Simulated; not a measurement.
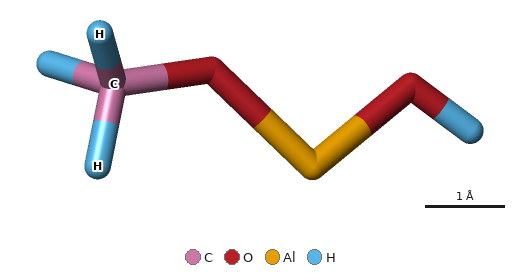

*The input geometry (stick view, seen at a tilt). Sticks mark near contacts.*

Bond lengths as drawn: Al–O 1.79 to 1.80 Å, C–H 1.12 Å, C–O 1.37 Å and H–O 0.97 Å.

CH4AlO2 (charge −1): single-point calculation

- system: CH4AlO2, charge −1
- method: CCSD(T)/def2-SVP, RHF

The geometry was optimised with r2SCAN/def2-SVP.

### Input file
```yaml
crystal:
  periodic: [false, false, false]
  atoms:
    - {symbol: C, position_ang: [0.266650, 1.305199, -0.605156]}
    - {symbol: O, position_ang: [-0.077684, 0.293377, 0.251777]}
    - {symbol: Al, position_ang: [-0.002829, -1.478477, -0.062310]}
    - {symbol: O, position_ang: [-0.607026, -2.062969, 1.515322]}
    - {symbol: H, position_ang: [0.631133, 0.957449, -1.605039]}
    - {symbol: H, position_ang: [-0.585196, 1.998316, -0.818733]}
    - {symbol: H, position_ang: [1.079094, 1.957762, -0.197997]}
    - {symbol: H, position_ang: [-0.612242, -3.027557, 1.466437]}
basis:
  gaussian:
    orbitals: def2-SVP
total_charge: -1
magnetization:
  spin_polarized: false
scf:
  omitted_lower_state_checks: [cluster_reference, increment]
correlation:
  method: ccsd_t
  frozen_orbitals: {Al: 5, C: 1, H: 0, O: 1}
```

Machine: 1 thread of Arm Neoverse V1, 24 GiB of memory available, shared host.

Run as:
```bash
dft run run.yaml --threads 1 --pin off --max-ram 3480MiB --events-out events.jsonl --progress --plain --runs-dir runs
```

### Output
```
Functional definition: HF
  name "HF"
  exchange = exact_x
  correlation = 0
these checks for a lower state are left out or cut short: cluster_reference, increment
772 factors; integrals over basis functions are off by at most 1.1e-3 eV
mean field evaluation 1: about -11744.4264 eV, gradient 2.8e1 eV
mean field evaluation 2: about -11744.4337 eV, gradient 2.8e1 eV
mean field evaluation 4: about -11746.5217 eV, gradient 3.2e0 eV
mean field evaluation 8: about -11746.5615 eV, gradient 2.8e-4 eV
mean field -11746.56154534 eV, -431.6781746860 hartree, gradient 2.6e-6 eV, S^2 0.000000; 0 other end points of the search recorded, 0 dependent functions left out
8 core orbitals not correlated: weight in the atoms' cores, before any rotation towards them, 1.000 or more for the frozen orbitals, at most 0.000 for the correlated occupied ones
reference -11746.56154534 eV, -431.6781746860 hartree; 12, 12 occupied and 60, 60 virtual orbitals, 772 factors
second order -15.86384437 eV of doubles, -0.00000000 eV of singles
cycle   1  -16.21051422 eV  change   -3.5e-1 eV  update   1.1e-1
cycle   2  -16.64526322 eV  change   -4.3e-1 eV  update   3.5e-2
cycle   3  -16.77723832 eV  change   -1.3e-1 eV  update   2.0e-2
cycle   4  -16.76566752 eV  change    1.2e-2 eV  update   4.5e-3
cycle   5  -16.76313675 eV  change    2.5e-3 eV  update   2.0e-3
cycle   6  -16.76352573 eV  change   -3.9e-4 eV  update   6.4e-4
cycle   7  -16.76328552 eV  change    2.4e-4 eV  update   2.4e-4
cycle   8  -16.76320070 eV  change    8.5e-5 eV  update   7.8e-5
cycle   9  -16.76322811 eV  change   -2.7e-5 eV  update   3.1e-5
cycle  10  -16.76324191 eV  change   -1.4e-5 eV  update   1.1e-5
perturbative correction -0.41001753 eV, -0.0150678662 hartree
Total energy: -11763.73480478 eV, -432.3092803297 hartree
Checks for a lower state left out: cluster_reference, increment
```

### Key numbers

| quantity | value |
| --- | --- |
| outcome | converged |
| total energy | −432.309280 hartree |
| SCF energy | −431.678175 hartree |
| MP2 energy | −432.261160 hartree |
| CCSD energy | −432.294212 hartree |
| correlation energy | −0.631106 hartree |
| (T) correction | −0.015068 hartree |
| basis functions | 80 |
| T1 diagnostic | 0.015 |
| SCF solution under orbital rotations | stable |
| wall time | 4.5 s |
| peak memory | 0.23 GiB |
